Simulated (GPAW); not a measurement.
# Work function of 2H-TaOS monolayer at several levels

How far do functional and basis move the work function of 2H-TaOS monolayer?

Main program and level: GPAW 26.7.0; GPAW, PAW setups; layer in a repeated cell with vacuum, relaxation of atoms and in-plane cell, in the first sound run; inputs show where later runs differ.

**1. Starting point**

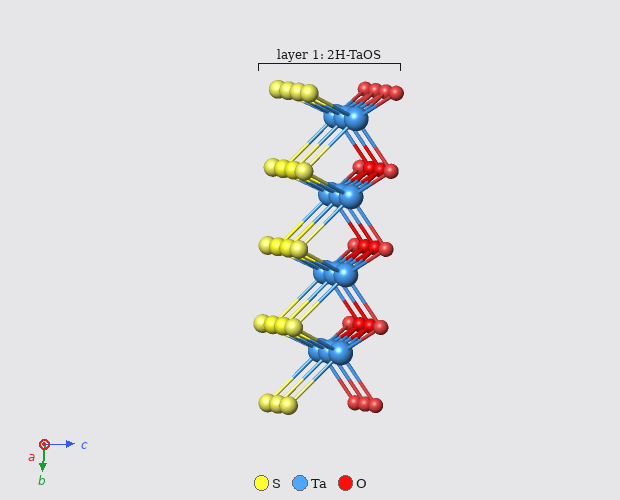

The starting structure, seen from the side, with the c axis across the page (sulfur yellow, tantalum blue, oxygen red). 2×3×1 cells are drawn. Some periodic images of atoms are drawn too.

The cell holds 3 atoms: 1 S, 1 Ta and 1 O. Cell: a = 3.182 Å, b = 3.182 Å, c = 21.068 Å, α = 90.0°, β = 90.0°, γ = 120.0°. Vacuum lies along c.

**2. Relaxing the atoms**

The atoms are relaxed first, since the surface dipole, and with it the work function, follows the positions of the outer layers.

Contents of run.py:

```python
import json
import numpy as np
from ase import Atoms
from ase.filters import FrechetCellFilter
from ase.optimize import BFGS
from gpaw import GPAW, PW

slab = Atoms(
    ['S', 'Ta', 'O'],
    positions=[
        [-0.00000, 1.83716, 9.00000],
        [0.00000, 0.00000, 10.83979],
        [-0.00000, 1.83716, 12.06818]],
    cell=[[3.18206, 0.0, 0.0], [-1.59103, 2.75574, 0.0], [0.0, 0.0, 21.0682]],
    pbc=[True, True, True])

slab.calc = GPAW(mode=PW(600), xc='PBE', kpts={'size': (12, 12, 1), 'gamma': True},
                 occupations={'name': 'fermi-dirac', 'width': 0.05}, nbands='160%',
                 convergence={'density': 1e-05}, maxiter=200,
                 symmetry={'tolerance': 1e-3}, txt='slab.txt')
result = {}
# The in-plane cell is free; stress needs a cell that repeats along all three vectors
path = []
opt = BFGS(FrechetCellFilter(slab, mask=[1, 1, 0, 0, 0, 1]), maxstep=0.2)
opt.attach(lambda: path.append((slab.get_potential_energy(), slab.positions.tolist(), slab.get_forces().tolist())))
result['relaxed'] = bool(opt.run(fmax=0.02, steps=45))
result['path'] = path
result['cell'] = slab.cell.tolist()
print('in-plane lattice', slab.cell.cellpar().round(4)[[0, 1, 5]])
energy = slab.get_potential_energy()
fermi = slab.calc.get_fermi_level()
v = slab.calc.get_electrostatic_potential().mean((0, 1)) - fermi
n = slab.calc.get_pseudo_density().mean((0, 1))
L = slab.cell[2, 2]
z = np.arange(len(v)) * L / len(v)
low, high = slab.positions[:, 2].min(), slab.positions[:, 2].max()
below, above = np.interp([low - 6.8, high + 6.8], z, v)
slopes = [np.interp(x, z, np.gradient(v, z)) for x in (low - 6.8, high + 6.8)]
eps = np.array([[slab.calc.get_eigenvalues(k, s) for k in range(len(slab.calc.get_ibz_k_points()))]
                for s in range(slab.calc.get_number_of_spins())]) - fermi
top, bottom = eps[eps < 0].max(), eps[eps > 0].min()
dipole = slab.get_dipole_moment()[2]
print(f'energy {energy:.4f} eV, Fermi level {fermi:.4f} eV, dipole {dipole:.5f} e A')
print(f'potential 6.8 A off the faces, from the Fermi level: lower {below:.4f} eV, upper {above:.4f} eV')
print(f'slope of the potential there: lower {slopes[0]:.5f}, upper {slopes[1]:.5f} eV/A')
print(f'nearest levels on the mesh: {top:.4f} and {bottom:.4f} eV')
print('magnetic moment', round(slab.get_magnetic_moment(), 3))
result.update(energy=energy, fermi=fermi, dipole=dipole, below=below, above=above, slopes=slopes, edges=[top, bottom],
              z=z.tolist(), v=v.tolist(), n=n.tolist(), positions=slab.positions.tolist(),
              forces=slab.get_forces(apply_constraint=False).tolist(), moments=slab.get_magnetic_moments().tolist())
json.dump(result, open('result.json', 'w'))
```

Launch:

```
> OMP_NUM_THREADS=1 OPENBLAS_NUM_THREADS=1 python run.py
```

Log:

```text
Step          Energy          fmax
BFGS:    0      -23.419599        2.950683
BFGS:    1      -23.659364        2.327113
BFGS:    2      -23.901211        0.905059
BFGS:    3      -23.945785        0.249166
BFGS:    4      -23.948284        0.163733
BFGS:    5      -23.951331        0.145759
BFGS:    6      -23.955152        0.070201
BFGS:    7      -23.956996        0.025956
BFGS:    8      -23.957347        0.007315
in-plane lattice [  3.1364   3.1364 120.    ]
energy -23.9430 eV, Fermi level -2.4199 eV, dipole -0.01330 e A
potential 6.8 A off the faces, from the Fermi level: lower 5.8917 eV, upper 5.9546 eV
slope of the potential there: lower -0.01326, upper -0.01335 eV/A
nearest levels on the mesh: -0.0253 and 0.0468 eV
magnetic moment 0.0
```

The job ended after 4.6 min (1 thread of Intel Xeon Platinum 8559C (Emerald Rapids), shared host; peak memory 0.34 GiB).

Numbers from this step:

- dipole along the normal: -0.01330 e·Å
- levels nearest the Fermi level on the mesh: -0.02534, 0.04677 eV from the Fermi level

Table of electrostatic potential energy of an electron (without an applied field's), less the Fermi level, planar mean by z:

| z (Å) | electrostatic potential energy of an electron (without an applied field's), less the Fermi level, planar mean (eV) |
| --- | --- |
| 0 | 5.92 |
| 2 | 5.90 |
| 4 | 5.87 |
| 6 | 5.84 |
| 8 | 4.51 |
| 10 | -5.95 |
| 12 | -9.62 |
| 14 | 6.00 |
| 16 | 5.99 |
| 18 | 5.96 |
| 20 | 5.94 |

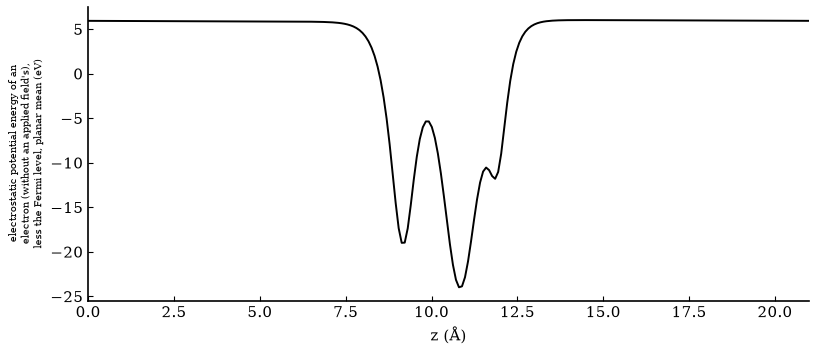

Electrostatic potential energy of an electron (without an applied field's), less the Fermi level, planar mean, plotted against z.

The pseudo valence density, planar mean by z:

| z (Å) | pseudo valence density, planar mean (e/Å³) |
| --- | --- |
| 6 | 1.2e-4 |
| 8 | 0.0761 |
| 10 | 0.467 |
| 12 | 0.846 |
| 14 | 0.00100 |
| 16 | 0 |

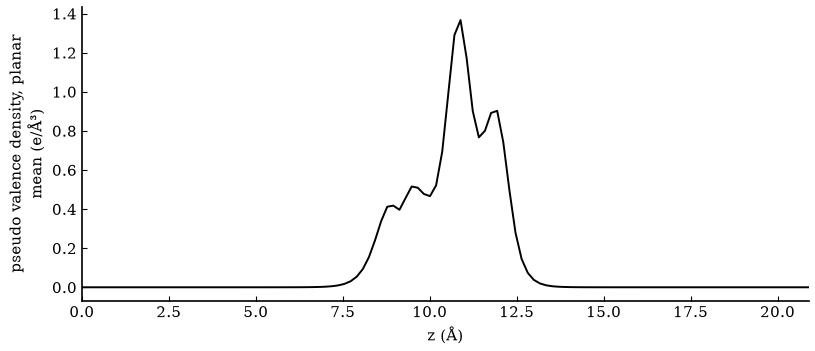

Pseudo valence density, planar mean, plotted against z.

The relaxation lowered the energy of the cell by 0.538 eV (energies extrapolated to zero smearing; the optimiser's log prints free energies). The largest force left on a free atom is 0.0073 eV/Å.

**3. The slab's potential**

The work function is the vacuum plateau of the electrostatic potential less the Fermi level; a dipole layer lets the two faces have plateaus of their own.

This step: GPAW, PAW setups; slab in vacuum (GPAW 26.7.0).

The cell differs from the one that the last finished run ended in (c 21.068 → 20.749 Å).

Edit run.py of step 2 so:

```diff
@@ -3,4 +3,2 @@
 from ase import Atoms
-from ase.filters import FrechetCellFilter
-from ase.optimize import BFGS
 from gpaw import GPAW, PW
@@ -10,21 +8,14 @@
     positions=[
-        [-0.00000, 1.83716, 9.00000],
-        [0.00000, 0.00000, 10.83979],
-        [-0.00000, 1.83716, 12.06818]],
-    cell=[[3.18206, 0.0, 0.0], [-1.59103, 2.75574, 0.0], [0.0, 0.0, 21.0682]],
-    pbc=[True, True, True])
+        [-0.00000, 1.81080, 9.00000],
+        [-0.00000, -0.00000, 10.66577],
+        [-0.00000, 1.81080, 11.74930]],
+    cell=[[3.13641, 0.0, 0.0], [-1.5682, 2.7162, 0.0], [0.0, 0.0, 20.7493]],
+    pbc=[True, True, False])
 
-slab.calc = GPAW(mode=PW(600), xc='PBE', kpts={'size': (12, 12, 1), 'gamma': True},
+slab.calc = GPAW(mode=PW(500), xc='PBE', kpts={'size': (12, 12, 1), 'gamma': True},
                  occupations={'name': 'fermi-dirac', 'width': 0.05}, nbands='160%',
                  convergence={'density': 1e-05}, maxiter=200,
+                 poissonsolver={'dipolelayer': 'xy'},
                  symmetry={'tolerance': 1e-3}, txt='slab.txt')
 result = {}
-# The in-plane cell is free; stress needs a cell that repeats along all three vectors
-path = []
-opt = BFGS(FrechetCellFilter(slab, mask=[1, 1, 0, 0, 0, 1]), maxstep=0.2)
-opt.attach(lambda: path.append((slab.get_potential_energy(), slab.positions.tolist(), slab.get_forces().tolist())))
-result['relaxed'] = bool(opt.run(fmax=0.02, steps=45))
-result['path'] = path
-result['cell'] = slab.cell.tolist()
-print('in-plane lattice', slab.cell.cellpar().round(4)[[0, 1, 5]])
 energy = slab.get_potential_energy()
```

Log:

```text
energy -23.5985 eV, Fermi level -2.3658 eV, dipole -0.01032 e A
potential 6.8 A off the faces, from the Fermi level: lower 5.8167 eV, upper 6.0325 eV
slope of the potential there: lower -0.00079, upper 0.00053 eV/A
nearest levels on the mesh: -0.0252 and 0.0466 eV
magnetic moment 0.0
```

Elapsed: 35 s, on 1 thread; peak memory 0.23 GiB.

This step gave:

| Item | Value |
| --- | --- |
| dipole along the normal | -0.01032 e·Å |
| levels nearest the Fermi level on the mesh | -0.02521, 0.04664 eV from the Fermi level |
| upper work function | 6.032 eV |
| lower work function | 5.817 eV |

Table of electrostatic potential energy of an electron (without an applied field's), less the Fermi level, planar mean by z:

| z (Å) | electrostatic potential energy of an electron (without an applied field's), less the Fermi level, planar mean (eV) |
| --- | --- |
| 0 | 5.92 |
| 2 | 5.82 |
| 4 | 5.82 |
| 6 | 5.81 |
| 8 | 3.59 |
| 10 | -8.60 |
| 12 | -4.49 |
| 14 | 6.02 |
| 16 | 6.03 |
| 18 | 6.03 |
| 20 | 6.03 |

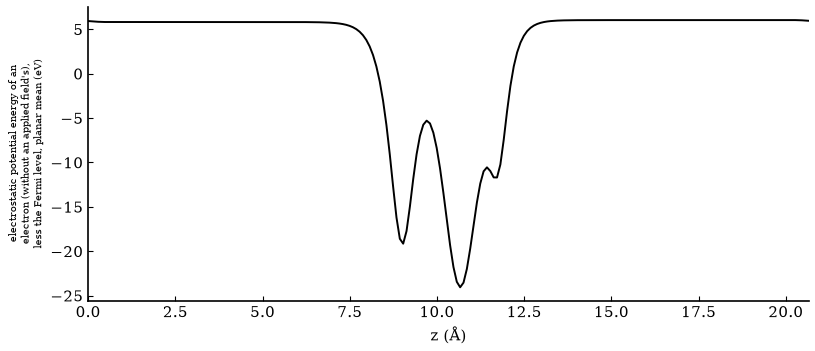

Electrostatic potential energy of an electron (without an applied field's), less the Fermi level, planar mean, plotted against z.

The pseudo valence density, planar mean by z:

| z (Å) | pseudo valence density, planar mean (e/Å³) |
| --- | --- |
| 5 | 8.7e-6 |
| 6 | 2.1e-4 |
| 7 | 0.00527 |
| 8 | 0.124 |
| 9 | 0.409 |
| 10 | 0.515 |
| 11 | 1.02 |
| 12 | 0.668 |
| 13 | 0.0210 |
| 14 | 5.5e-4 |
| 15 | 1.8e-5 |

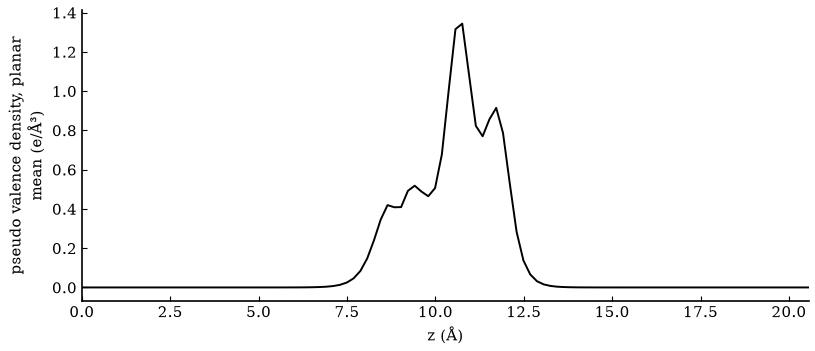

Pseudo valence density, planar mean, plotted against z.

The potential is flat to 7.9e-4 eV/Å where it is read, so the vacuum is wide enough.

**4. Self-consistent run: xc = "vdW-DF2"**

The same geometry under vdW-DF2, to see how far the functional moves the levels against the vacuum (the van der Waals functionals take revPBE setups).

Edit run.py of step 3 so:

```diff
@@ -14,3 +14,3 @@
 
-slab.calc = GPAW(mode=PW(500), xc='PBE', kpts={'size': (12, 12, 1), 'gamma': True},
+slab.calc = GPAW(mode=PW(500), xc='vdW-DF2', kpts={'size': (12, 12, 1), 'gamma': True},
                  occupations={'name': 'fermi-dirac', 'width': 0.05}, nbands='160%',
```

Log:

```text
energy -208.6375 eV, Fermi level -2.6636 eV, dipole -0.01522 e A
potential 6.8 A off the faces, from the Fermi level: lower 6.1667 eV, upper 6.4867 eV
slope of the potential there: lower -0.00078, upper 0.00053 eV/A
nearest levels on the mesh: -0.0339 and 0.0447 eV
magnetic moment 0.0
```

Run time: 56 s. Hardware: 1 thread; peak memory 0.41 GiB.

This step gave:

```yaml
dipole_along_the_normal: -0.01522 e·Å
levels_nearest_the_fermi_level_on_the_mesh: -0.03391, 0.04465 eV from the Fermi level
upper_work_function: 6.487 eV
lower_work_function: 6.167 eV
```

The electrostatic potential energy of an electron (without an applied field's), less the Fermi level, planar mean by z:

| z (Å) | electrostatic potential energy of an electron (without an applied field's), less the Fermi level, planar mean (eV) |
| --- | --- |
| 0 | 6.33 |
| 1 | 6.17 |
| 2 | 6.17 |
| 3 | 6.17 |
| 4 | 6.17 |
| 5 | 6.16 |
| 6 | 6.16 |
| 7 | 6.05 |
| 8 | 3.77 |
| 9 | -18.9 |
| 10 | -8.88 |
| 11 | -18.6 |
| 12 | -4.30 |
| 13 | 6.16 |
| 14 | 6.47 |
| 15 | 6.48 |
| 16 | 6.49 |
| 17 | 6.49 |
| 18 | 6.49 |
| 19 | 6.49 |
| 20 | 6.49 |

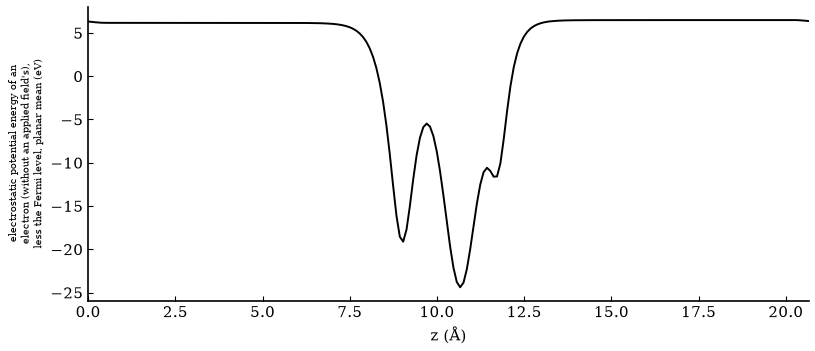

Electrostatic potential energy of an electron (without an applied field's), less the Fermi level, planar mean against z.

The pseudo valence density, planar mean by z:

| z (Å) | pseudo valence density, planar mean (e/Å³) |
| --- | --- |
| 4 | 0 |
| 6 | 2.8e-4 |
| 8 | 0.124 |
| 10 | 0.512 |
| 12 | 0.669 |
| 14 | 7.0e-4 |
| 16 | 2.6e-6 |

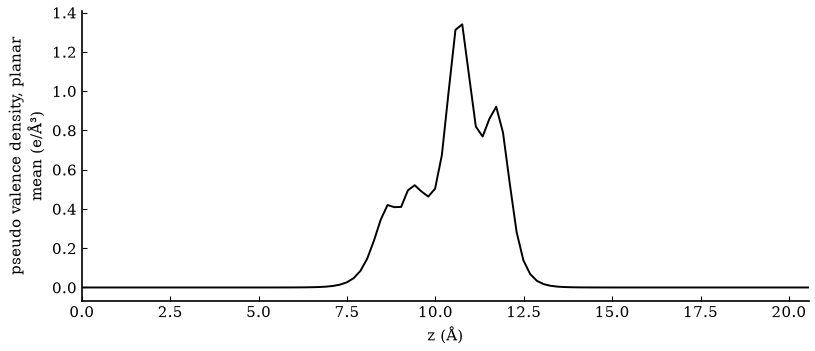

Pseudo valence density, planar mean against z.

Force by atom:

| atom | x (eV/Å) | y (eV/Å) | z (eV/Å) | size |
| --- | --- | --- | --- | --- |
| S1 | 0.000 | 0.000 | -0.766 | 0.766 |
| Ta2 | 0.000 | 0.000 | 0.324 | 0.324 |
| O3 | 0.000 | 0.000 | 0.828 | 0.828 |

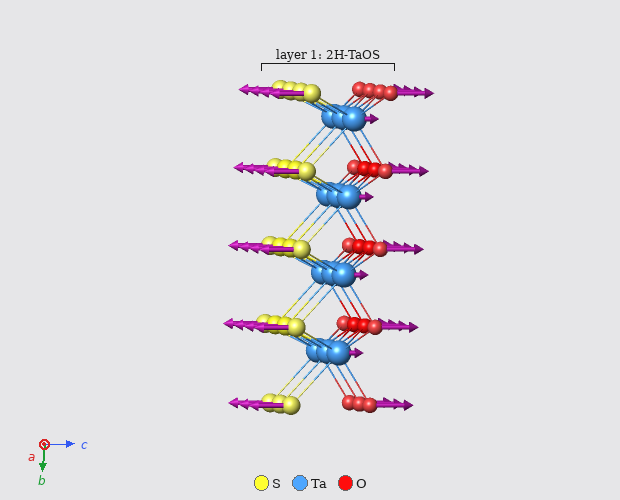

Force as arrows, the longest 0.828 eV/Å. 2×3×1 cells are drawn. Some periodic images of atoms are drawn too.

The upper face's work function is 6.487 eV, against 6.032 eV in the first plane-wave PBE run at this geometry.

**5. OptPBE vdW: xc = "optPBE-vdW"**

The same geometry under optPBE-vdW, to see how far the functional moves the levels against the vacuum (the van der Waals functionals take revPBE setups).

Edit run.py of step 4 so:

```diff
@@ -14,3 +14,3 @@
 
-slab.calc = GPAW(mode=PW(500), xc='vdW-DF2', kpts={'size': (12, 12, 1), 'gamma': True},
+slab.calc = GPAW(mode=PW(500), xc='optPBE-vdW', kpts={'size': (12, 12, 1), 'gamma': True},
                  occupations={'name': 'fermi-dirac', 'width': 0.05}, nbands='160%',
```

Log:

```text
energy -48.2531 eV, Fermi level -2.5521 eV, dipole -0.01183 e A
potential 6.8 A off the faces, from the Fermi level: lower 6.0311 eV, upper 6.2790 eV
slope of the potential there: lower -0.00081, upper 0.00054 eV/A
nearest levels on the mesh: -0.0289 and 0.0474 eV
magnetic moment 0.0
```

Elapsed: 48 s, on 1 thread; peak memory 0.41 GiB.

Numbers from this step:

```yaml
dipole_along_the_normal: -0.01183 e·Å
levels_nearest_the_fermi_level_on_the_mesh: -0.02887, 0.04736 eV from the Fermi level
upper_work_function: 6.279 eV
lower_work_function: 6.031 eV
```

The upper face's work function is 6.279 eV, against 6.032 eV in the first plane-wave PBE run at this geometry.

**6. Self-consistent run: xc = "LDA"**

The same geometry under LDA, to see how far the functional moves the levels against the vacuum.

Edit run.py of step 5 so:

```diff
@@ -14,3 +14,3 @@
 
-slab.calc = GPAW(mode=PW(500), xc='optPBE-vdW', kpts={'size': (12, 12, 1), 'gamma': True},
+slab.calc = GPAW(mode=PW(500), xc='LDA', kpts={'size': (12, 12, 1), 'gamma': True},
                  occupations={'name': 'fermi-dirac', 'width': 0.05}, nbands='160%',
```

Log:

```text
energy -26.1103 eV, Fermi level -2.6991 eV, dipole -0.01681 e A
potential 6.8 A off the faces, from the Fermi level: lower 6.0794 eV, upper 6.4331 eV
slope of the potential there: lower -0.00080, upper 0.00053 eV/A
nearest levels on the mesh: -0.0238 and 0.0419 eV
magnetic moment 0.0
```

Wall time 37 s (1 thread); peak memory 0.22 GiB.

This step gave:

| Item | Value |
| --- | --- |
| dipole along the normal | -0.01681 e·Å |
| levels nearest the Fermi level on the mesh | -0.02380, 0.04187 eV from the Fermi level |
| upper work function | 6.433 eV |
| lower work function | 6.079 eV |

Table of electrostatic potential energy of an electron (without an applied field's), less the Fermi level, planar mean by z:

| z (Å) | electrostatic potential energy of an electron (without an applied field's), less the Fermi level, planar mean (eV) |
| --- | --- |
| 0 | 6.26 |
| 2 | 6.08 |
| 4 | 6.08 |
| 6 | 6.07 |
| 8 | 3.81 |
| 10 | -8.23 |
| 12 | -4.12 |
| 14 | 6.42 |
| 16 | 6.43 |
| 18 | 6.43 |
| 20 | 6.43 |

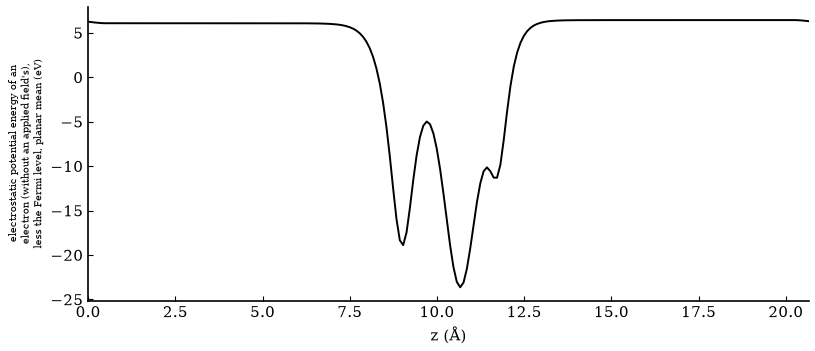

Electrostatic potential energy of an electron (without an applied field's), less the Fermi level, planar mean, plotted against z.

The upper face's work function is 6.433 eV, against 6.032 eV in the first plane-wave PBE run at this geometry.

**7. Self-consistent run: xc = "revPBE"**

The same geometry under revPBE, to see how far the functional moves the levels against the vacuum.

Edit run.py of step 6 so:

```diff
@@ -14,3 +14,3 @@
 
-slab.calc = GPAW(mode=PW(500), xc='LDA', kpts={'size': (12, 12, 1), 'gamma': True},
+slab.calc = GPAW(mode=PW(500), xc='revPBE', kpts={'size': (12, 12, 1), 'gamma': True},
                  occupations={'name': 'fermi-dirac', 'width': 0.05}, nbands='160%',
```

Log:

```text
energy -22.5923 eV, Fermi level -2.2514 eV, dipole -0.00824 e A
potential 6.8 A off the faces, from the Fermi level: lower 5.7155 eV, upper 5.8871 eV
slope of the potential there: lower -0.00079, upper 0.00053 eV/A
nearest levels on the mesh: -0.0254 and 0.0475 eV
magnetic moment 0.0
```

Elapsed: 31 s, on 1 thread; peak memory 0.23 GiB.

Numbers from this step:

```
dipole along the normal                    : -0.008235 e·Å
levels nearest the Fermi level on the mesh : -0.02542, 0.04745 eV from the Fermi level
upper work function                        : 5.887 eV
lower work function                        : 5.716 eV
```

Table of electrostatic potential energy of an electron (without an applied field's), less the Fermi level, planar mean by z:

| z (Å) | electrostatic potential energy of an electron (without an applied field's), less the Fermi level, planar mean (eV) |
| --- | --- |
| 0 | 5.80 |
| 1 | 5.72 |
| 2 | 5.72 |
| 3 | 5.72 |
| 4 | 5.71 |
| 5 | 5.71 |
| 6 | 5.71 |
| 7 | 5.62 |
| 8 | 3.51 |
| 9 | -19.1 |
| 10 | -8.67 |
| 11 | -18.5 |
| 12 | -4.60 |
| 13 | 5.61 |
| 14 | 5.88 |
| 15 | 5.89 |
| 16 | 5.89 |
| 17 | 5.89 |
| 18 | 5.89 |
| 19 | 5.89 |
| 20 | 5.89 |

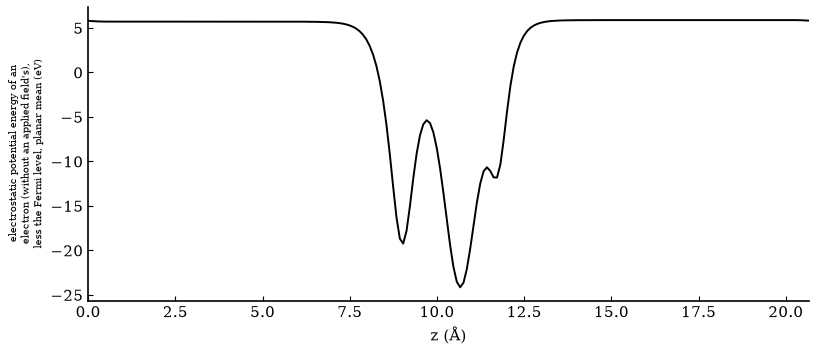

Electrostatic potential energy of an electron (without an applied field's), less the Fermi level, planar mean against z.

The upper face's work function is 5.887 eV, against 6.032 eV in the first plane-wave PBE run at this geometry.

(Part 1 of 2 ends here.)

[Logs are printed without paths, hosts, clocks, repeated set-up lines and the standing remarks that a program may print on its own settings, such as how far it seeks lower states.]

[Hosts, paths, dates, database ids (printed as entryN), source tags and the programs' standing remarks are cut or masked in the printed files.]
